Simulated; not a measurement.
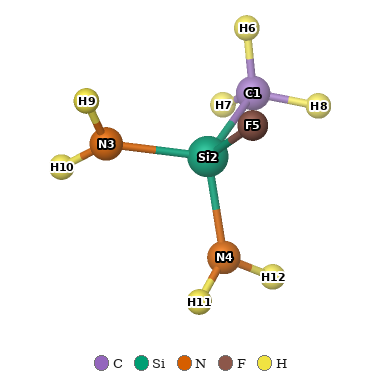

The system is CH₇FN₂Si (SMILES C[Si](N)(N)F) with the probe Cl-; the picture shows it without the atoms that are moved over the map. The probe is moved over a plane parallel to the molecule's main plane, 4.94 Å above it. Coordinates scanned: (1) x of the probe's Cl atom; (2) y of the probe's Cl atom. Nothing is relaxed (molecule and probe rigid). The grid has 13 × 13 points. Points are written as (first, second). Energies are in kcal/mol, from molecule and probe far apart, each relaxed in its own basis (no counterpoise correction). These are results of an electronic-structure code, RHF/def2-SVPD, not measurements.

Range: x of the probe's Cl atom from −3.66 to 3.66 Å; y of the probe's Cl atom from −3.66 to 3.66 Å.

Question: Predict the map.

Answer: The lowest grid point is at (−1.83 Å, 0.61 Å) [nearest 1 H at 3.17 Å], −6.69 kcal/mol from molecule and probe far apart, each relaxed in its own basis (no counterpoise correction). It is the only kind of minimum in the scanned range. The highest grid point, (3.66 Å, −3.66 Å), lies 5.64 kcal/mol above the lowest. Fitted over the points near the minimum, the curvatures are about 0.049 and 0.073 eV/Å² along the soft and the stiff direction.

| y of the probe's Cl atom ↓, x of the probe's Cl atom → | −3.66 | −3.05 | −2.44 | −1.83 | −1.22 | −0.61 | 0.00 | 0.61 | 1.22 | 1.83 | 2.44 | 3.05 | 3.66 |
| --- | --- | --- | --- | --- | --- | --- | --- | --- | --- | --- | --- | --- | --- |
| 3.66 | −2.52 | −2.73 | −2.87 | −2.93 | −2.91 | −2.83 | −2.73 | −2.62 | −2.51 | −2.40 | −2.25 | −2.07 | −1.87 |
| 3.05 | −2.95 | −3.27 | −3.49 | −3.60 | −3.57 | −3.44 | −3.28 | −3.11 | −2.95 | −2.79 | −2.59 | −2.34 | −2.07 |
| 2.44 | −3.47 | −3.93 | −4.28 | −4.44 | −4.40 | −4.20 | −3.93 | −3.68 | −3.46 | −3.22 | −2.95 | −2.63 | −2.28 |
| 1.83 | −4.02 | −4.66 | −5.15 | −5.38 | −5.30 | −4.99 | −4.60 | −4.24 | −3.92 | −3.62 | −3.28 | −2.88 | −2.46 |
| 1.22 | −4.53 | −5.33 | −5.95 | −6.21 | −6.06 | −5.62 | −5.11 | −4.63 | −4.23 | −3.86 | −3.47 | −3.02 | −2.55 |
| 0.61 | −4.88 | −5.78 | −6.45 | −6.69 | −6.44 | −5.88 | −5.27 | −4.73 | −4.27 | −3.87 | −3.45 | −3.00 | −2.52 |
| 0.00 | −4.98 | −5.88 | −6.51 | −6.65 | −6.30 | −5.69 | −5.06 | −4.52 | −4.07 | −3.66 | −3.26 | −2.83 | −2.38 |
| −0.61 | −4.83 | −5.63 | −6.14 | −6.18 | −5.79 | −5.18 | −4.60 | −4.11 | −3.70 | −3.32 | −2.95 | −2.57 | −2.17 |
| −1.22 | −4.48 | −5.16 | −5.55 | −5.53 | −5.15 | −4.60 | −4.08 | −3.65 | −3.28 | −2.95 | −2.62 | −2.28 | −1.92 |
| −1.83 | −4.03 | −4.57 | −4.88 | −4.85 | −4.53 | −4.06 | −3.60 | −3.21 | −2.89 | −2.59 | −2.30 | −1.99 | −1.69 |
| −2.44 | −3.53 | −3.96 | −4.21 | −4.19 | −3.95 | −3.57 | −3.17 | −2.82 | −2.53 | −2.26 | −1.99 | −1.73 | −1.46 |
| −3.05 | −3.03 | −3.36 | −3.56 | −3.56 | −3.38 | −3.08 | −2.76 | −2.45 | −2.18 | −1.94 | −1.71 | −1.47 | −1.25 |
| −3.66 | −2.54 | −2.80 | −2.95 | −2.95 | −2.82 | −2.60 | −2.34 | −2.09 | −1.85 | −1.64 | −1.43 | −1.23 | −1.04 |

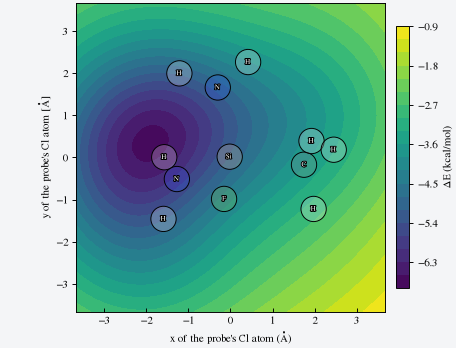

In the figure: filled contours, labelled circles for the molecule's atoms, projected on the plane. Between grid points the surface is interpolated.

Time for the 169 points that were run: 55 min on 1 thread of Arm Neoverse N1 (shared host).
